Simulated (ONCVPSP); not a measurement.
# Pseudopotential generation for Br

System: bromine (Br, Z = 35), core [Ar] 3d10, reference valence 4s2 4p4.5 (an ion of charge +0.5), valence charge 7.
Method: ONCV potential, LDA (Perdew-Wang 92), scalar-relativistic, made with ONCVPSP 4.0.1.

**Outcome**

```
quantity                      value
 outcome        ended with an error
hardware  1 CPU thread, shared host
```

**What went wrong**

The generator stopped with the message “optimize: ERROR ps0norm > uunorm, code will stop”. In words: the continuity conditions at rc already need more norm inside rc than the all-electron wave has, so norm conservation cannot be met. It was at work on the s channel when it stopped.

**The input**
```
# ATOM AND REFERENCE CONFIGURATION
# atsym  z   nc   nv     iexc    psfile
  Br 35.00    6    2  -001012      upf
#
#   n    l    f
    1    0    2.00
    2    0    2.00
    2    1    6.00
    3    0    2.00
    3    1    6.00
    3    2   10.00
    4    0    2.00
    4    1    4.50
#
# PSEUDOPOTENTIAL AND OPTIMIZATION
# lmax
    2
#
#   l,   rc,      ep,       ncon, nbas, qcut
    0    1.15    0.00    4    7    6.80
    1    1.35    0.00    5    9    6.20
    2    1.40    0.03    4    8    7.60
#
# LOCAL POTENTIAL
# lloc, lpopt,  rc(5),   dvloc0
    4    5    1.10    3.00
#
# VANDERBILT-KLEINMAN-BYLANDER PROJECTORs
# l, nproj, debl
    0    2    2.50
    1    2    3.00
    2    3    4.00
#
# MODEL CORE CHARGE
# icmod, fcfact, rcfact
    0    0.00    0.00
#
# LOG DERIVATIVE ANALYSIS
# epsh1, epsh2, depsh
   -2.00    5.00    0.02
#
# OUTPUT GRID
# rlmax, drl
    6.00    0.01
#
# TEST CONFIGURATIONS
# ncnf
    4
# nvcnf
#   n    l    f
    2
    4    0    2.00
    4    1    5.00
#
    2
    4    0    2.00
    4    1    4.00
#
    2
    4    0    2.00
    4    1    3.00
#
    2
    4    0    2.00
    4    1    2.00
#
```

Command:
```bash
oncvpsp.x < Br.dat > Br.out
```

**Output (extracts)**
```
ONCVPSP  (Optimized Norm-Conservinng Vanderbilt PSeudopotential)
scalar-relativistic version 4.0.1

#   n    l    f        energy (Ha)
    1    0    2.00    -4.8881609E+02
    2    0    2.00    -6.3794682E+01
    2    1    6.00    -5.6346076E+01
    3    0    2.00    -8.9142734E+00
    3    1    6.00    -6.5627746E+00
    3    2   10.00    -2.6594013E+00
    4    0    2.00    -9.2912895E-01
    4    1    4.50    -4.6493555E-01

Reference configufation results
  iterations    24
  all-electron total energy (Ha)   -2.60292639D+03

Begin loop to  construct optimized pseudo wave functions
and semi-local pseudopoentials for all angular momenta

   Wellstate for l =  0  n =  6
     eigenvalue =   1.5709
     asymptotic potential =   2.0709
     half-point radius =  3.7816

Calculating optimized projector #   1

 for l=   0

    Fraction of norm inside rc  0.186109
    Optimizing pswf for qcut=   6.78 a_B^-1,  ecut=  23.01 Ha

optimize: ERROR ps0norm > uunorm, code will stop
```

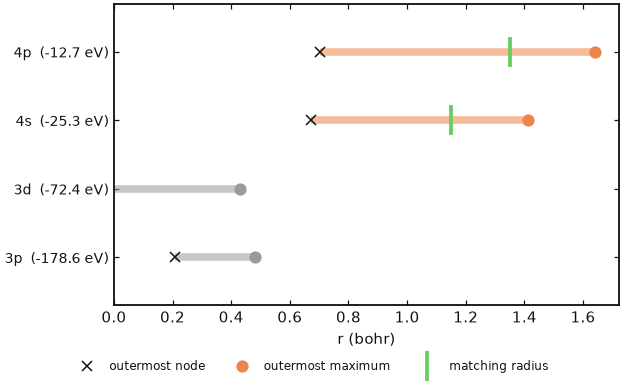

**Figure 1.** Outer shells of the all-electron reference atom: each bar runs from the outermost node (or the nucleus) to the outermost maximum of u(r); the tick is the radius chosen for the pseudo-wave. Shells without a tick have no pseudo-wave of their own. Levels, nodes and maxima are from ld1.x, scalar-relativistic.

- Radii against the shells: 4s: 1.15 bohr, between node and maximum; 4p: 1.35 bohr, between node and maximum.

Time and hardware: the ONCVPSP run behind this lasted 0.3 s of wall time on one thread (processor not recorded).
